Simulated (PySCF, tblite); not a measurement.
# H₈O₈S₄Si₄, a fragment of a glass network (4-ring): infrared bands, NMR shifts, core binding energies and electronic excitations, part 2 of 2

tblite 0.8.0 and PySCF 2.14.0. Atoms count from 0, parts from 1. Earlier steps stand in the parts before.

## 6. Ultraviolet spectrum: B3LYP/def2-SVP

Job settings and geometry (Å):

```
{"job": {"kind": "uv", "xc": "B3LYP", "basis": "def2-SVP", "nstates": 10, "ntriplets": 4, "tda": false, "scf": {"aux": "def2-universal-jkfit"}}, "charge": 0, "multiplicity": 1}
O      3.239198     1.647174    -0.018801
Si     2.184732     0.578356    -0.609587
O      2.831834    -0.216768    -1.862593
S      1.796923    -0.921344     0.848168
Si     0.521823    -2.266969    -0.264390
O      1.426543    -3.063589    -1.336869
O     -0.123485    -3.297541     0.804539
S     -1.144554    -1.387340    -1.251797
Si    -2.234319    -0.559191     0.421764
O     -2.926820    -1.768526     1.235012
O     -3.363084     0.426518    -0.191035
S     -1.118882     0.655597     1.765139
Si    -0.472733     2.246884     0.451714
O     -1.741136     3.187682     0.120959
O      0.659018     3.087021     1.248439
S      0.464385     1.649831    -1.362372
H      2.948245     2.286972     0.628613
H      3.188195     0.280116    -2.596750
H      1.984019    -2.574698    -1.939679
H      0.450077    -3.889372     1.287967
H     -2.393882    -2.504310     1.531192
H     -4.052696     0.060027    -0.741490
H     -2.543599     2.795446    -0.218703
H      0.420199     3.548025     2.050559
```

Level: TDDFT B3LYP/def2-SVP, vertical, gas phase, core orbitals frozen in the response.

Standard output:

```text
final grid: 227328 points
cycle   1  E = -3356.0236668868  dE =  3.155e+00  |g| = 1.988e+00  |ddm| = 5.630e+00
cycle   2  E = -3354.7672740955  dE =  1.256e+00  |g| = 3.232e+00  |ddm| = 4.161e+00
cycle   3  E = -3356.7405667976  dE = -1.973e+00  |g| = 2.662e-01  |ddm| = 2.941e+00
cycle   4  E = -3356.7590449106  dE = -1.848e-02  |g| = 8.441e-02  |ddm| = 4.574e-01
cycle   5  E = -3356.7604038559  dE = -1.359e-03  |g| = 3.875e-02  |ddm| = 1.048e-01
cycle   6  E = -3356.7606831282  dE = -2.793e-04  |g| = 6.287e-03  |ddm| = 3.485e-02
cycle   7  E = -3356.7606909913  dE = -7.863e-06  |g| = 1.421e-03  |ddm| = 7.597e-03
cycle   8  E = -3356.7606914985  dE = -5.072e-07  |g| = 3.977e-04  |ddm| = 2.449e-03
cycle   9  E = -3356.7606915432  dE = -4.475e-08  |g| = 1.133e-04  |ddm| = 6.481e-04
cycle  10  E = -3356.7606915470  dE = -3.797e-09  |g| = 1.939e-05  |ddm| = 1.827e-04
cycle  11  E = -3356.7606915471  dE = -1.073e-10  |g| = 2.524e-06  |ddm| = 3.041e-05
converged SCF energy = -3356.7606915471

Static polarisability (au): isotropic 154.798, principal 135.214 164.575 164.604

Singlet excitations
state   eV       nm        f      main configurations
  1   5.8950    210.3   0.01252   H->L 0.51, H->L+1 0.43
  2   5.8955    210.3   0.01226   H-1->L 0.50, H-1->L+1 0.44
  3   5.9314    209.0   0.01797   H->L 0.46, H->L+1 0.43
  4   5.9328    209.0   0.01789   H-1->L 0.46, H-1->L+1 0.42
  5   6.2056    199.8   0.00023   H->L+2 0.87
  6   6.2058    199.8   0.00022   H-1->L+2 0.87
  7   6.2343    198.9   0.00000   H->L+4 0.35, H-1->L+3 0.34, H-2->L+1 0.14
  8   6.2671    197.8   0.00000   H-1->L+3 0.41, H->L+4 0.41
  9   6.3746    194.5   0.00000   H->L+3 0.48, H-1->L+4 0.42
 10   6.3997    193.7   0.00272   H-1->L+4 0.46, H->L+3 0.40

Triplet excitations (Tamm-Dancoff, eV): 5.6532 5.6535 5.7280 5.7296
```

Wall time 3.1 min (1 thread of Arm Neoverse V1, shared host); peak memory 1.9 GiB.

Frontier orbitals and where they lie:

| orbital | eV | atoms |
| --- | --- | --- |
| HOMO−3 | -7.81 | S11 19 %, S3 19 %, S7 19 % |
| HOMO−2 | -7.20 | S11 23 %, S3 23 %, S7 23 % |
| HOMO−1 | -6.51 | S7 43 %, S15 43 % |
| HOMO | -6.51 | S3 43 %, S11 43 % |
| LUMO | 0.19 | H23 7 %, H21 7 %, H19 7 % |
| LUMO+1 | 0.38 | Si8 14 %, Si4 14 %, Si12 14 % |
| LUMO+2 | 0.62 | Si12 12 %, Si1 12 %, Si8 12 % |

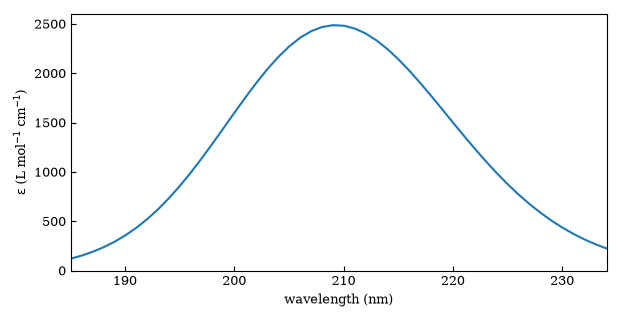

Absorption spectrum: each of the 10 states is a Gaussian band of 0.4 eV half-width at 1/e. Beyond the last state computed it falls off for lack of states.

Further results of this job:

| property | computed |
| --- | --- |
| dipole moment (D) | 0.01 |
| polarisability (Å³) | 22.94 |
| HOMO–LUMO gap (eV) | 6.70 |
| −ε(HOMO) (eV) | 6.51 |

## 7. Excited states and response: BHandHLYP/3-21G

Same as in step 6 but for these lines:

```diff
@@ -1,2 +1,2 @@
-{"job": {"kind": "uv", "xc": "B3LYP", "basis": "def2-SVP", "nstates": 10, "ntriplets": 4, "tda": false, "scf": {"aux": "def2-universal-jkfit"}}, "charge": 0, "multiplicity": 1}
+{"job": {"kind": "uv", "xc": "BHandHLYP", "basis": "3-21G", "nstates": 3, "ntriplets": 4, "tda": false, "scf": {"max_cycle": 65}, "iso": false}, "charge": -2, "multiplicity": 1}
 O      3.239198     1.647174    -0.018801
```

Method: TDDFT BHandHLYP/3-21G, vertical, gas phase, core orbitals frozen in the response.

Standard output:

```text
final grid: 227328 points
cycle   1  E = -3339.4081630397  dE =  1.967e+00  |g| = 1.682e+00  |ddm| = 8.286e+00
cycle   2  E = -3339.4637511914  dE = -5.559e-02  |g| = 1.663e+00  |ddm| = 4.151e+00
cycle   3  E = -3339.9278056246  dE = -4.641e-01  |g| = 1.445e-01  |ddm| = 2.261e+00
cycle   4  E = -3339.9338779896  dE = -6.072e-03  |g| = 4.518e-02  |ddm| = 5.733e-01
cycle   5  E = -3339.9345034201  dE = -6.254e-04  |g| = 6.796e-03  |ddm| = 1.406e-01
cycle   6  E = -3339.9345210852  dE = -1.767e-05  |g| = 4.054e-03  |ddm| = 4.751e-02
cycle   7  E = -3339.9345269795  dE = -5.894e-06  |g| = 7.647e-04  |ddm| = 3.137e-02
cycle   8  E = -3339.9345277990  dE = -8.195e-07  |g| = 3.641e-04  |ddm| = 1.932e-02
cycle   9  E = -3339.9345278840  dE = -8.504e-08  |g| = 1.196e-04  |ddm| = 4.750e-03
cycle  10  E = -3339.9345278901  dE = -6.148e-09  |g| = 7.695e-05  |ddm| = 1.481e-03
cycle  11  E = -3339.9345278927  dE = -2.537e-09  |g| = 8.963e-06  |ddm| = 6.018e-04
cycle  12  E = -3339.9345278928  dE = -1.346e-10  |g| = 2.876e-06  |ddm| = 2.303e-04
converged SCF energy = -3339.9345278928

Static polarisability (au): isotropic 319.251, principal 200.182 378.638 378.933

Singlet excitations
state   eV       nm        f      main configurations
  1   0.3686   3363.7   0.00024   H->L+2 0.92
  2   0.8726   1420.9   0.01908   H->L+1 0.55, H->L 0.31, H->L+4 0.13
  3   0.8729   1420.4   0.01912   H->L 0.55, H->L+1 0.31, H->L+5 0.13

Triplet excitations (Tamm-Dancoff, eV): 0.0572 0.0596 0.1074 0.6925
```

Wall time 66 s (1 thread of Arm Neoverse V1, shared host); peak memory 1.4 GiB.

The run ended normally, but its values are not to be used for the molecule: the charge was changed to -2, at the geometry of the original.

## 8. Results

This closing draws on all 2 parts.

| quantity | value |
| --- | --- |
| strongest single infrared mode (GFN2-xTB) | 832 cm⁻¹ |
| ¹H shifts against TMS (PBE0/pcSseg-1, means over atoms taken as alike) | 3.40, 2.54 ppm |
| ¹⁷O shifts against H2O (PBE0/pcSseg-1, means over atoms taken as alike) | 96.7, 75.4 ppm |
| ²⁹Si shifts against TMS (PBE0/pcSseg-1, means over atoms taken as alike) | -15.7 ppm |
| ³³S shifts against CS2 (PBE0/pcSseg-1, means over atoms taken as alike) | -106 ppm |
| S2p binding energies, SCAN/pcX-2 | S7 168.91 eV |
| Si2p binding energies, SCAN/pcX-2 | Si8 108.44 eV |
| O1s binding energies, SCAN/pcX-2 (standing for 4 of 8 atoms) | O9 538.63 eV |
| lowest singlet (B3LYP/def2-SVP) | 5.89 eV (210 nm), f = 0.013 |
| brightest single state of those computed | state 3, 5.93 eV, f = 0.018 |
| lowest triplet | 5.65 eV |
| runs | 6, of which 0 failed and 1 ended on unsound input |

No mode is imaginary at GFN2-xTB; the softest lies at 21 cm⁻¹. At PBE0/pcSseg-1: The largest span, 126 ppm, is at S3, S7, S11, S15, where the paramagnetic term is -458 ppm. The first singlet state (HOMO→LUMO 0.51, HOMO→LUMO+1 0.43) lies at 5.89 eV and is weak; of the 10 states computed, the strongest absorption comes from states 3 to 4 together at 5.93 eV. The lowest triplet lies 0.24 eV below the lowest singlet (triplets in Tamm-Dancoff, singlets in full TDDFT). A capped cluster stands for the solid here, so long-range fields and strain are missing, and bands or shifts of the capping hydrogens have no counterpart in it.
